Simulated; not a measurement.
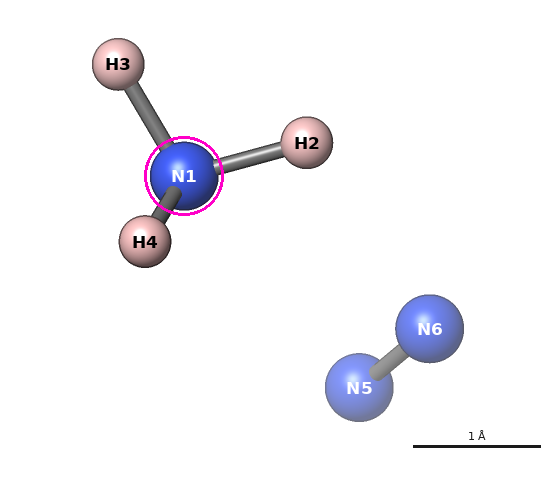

Orthographic view. Atoms fade into the background with distance from the viewer. Computed geometry: PBE-D4/def2-SVP optimisation. No frequency run is at hand to confirm it as a minimum.

> Which atoms are bonded to the circled atom?

The circled atom is N1; it is bonded to H2, H3, H4.

> Which atom is nearest the viewer?

H4, 1.5 Å in front of the mean position.

> Which atom is farthest from the viewer?

N5, 2.2 Å behind the mean position.

The calculation behind this (6 atoms in its input) took 3.4 s (wall time) on 2 threads of Intel Xeon Platinum 8375C. The host was shared, so the time is rough. The program was a development build.
